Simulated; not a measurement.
# Layer-resolved density of states of 1T-ZnBr₂ under 1T-ZrSSe

The density of states of 1T-ZnBr₂ under 1T-ZrSSe, projected onto the atoms of each layer (PBE-D3(BJ), 18 × 18 k-points in the plane). Symbols along the top name the layers, the dashed line is the valence edge. The brightest or darkest 1 % of values share one colour.

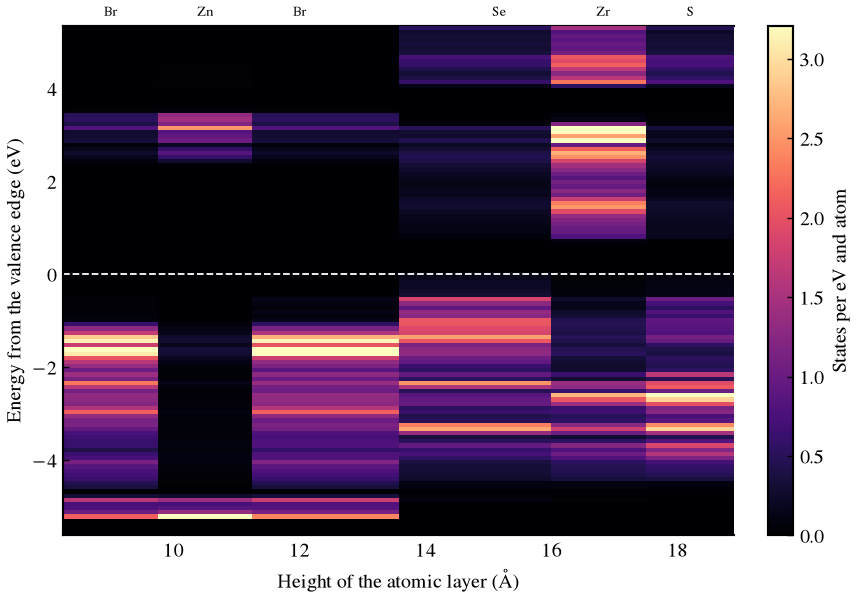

The lower sheet, 1T-ZnBr₂, has hardly any states from −1.1 to 2.5 eV, the upper one, 1T-ZrSSe, from −0.5 to 0.9 eV. The gap of 1T-ZrSSe lies inside that of 1T-ZnBr₂, so electrons and holes both gather in 1T-ZrSSe: a straddling (type-I) alignment. Both sheets share one cell in the plane, so at least one of them is strained.

Values given without a source come from calculations.

Run time: 58 s on 4 threads of Intel Xeon at 2.50GHz (Skylake/Cascade Lake), shared host (SCF, bands and DOS, PBE-D3(BJ), ZrZnSeSBr2, 6 atoms, k-mesh 18×18×1, cutoff 420 eV).
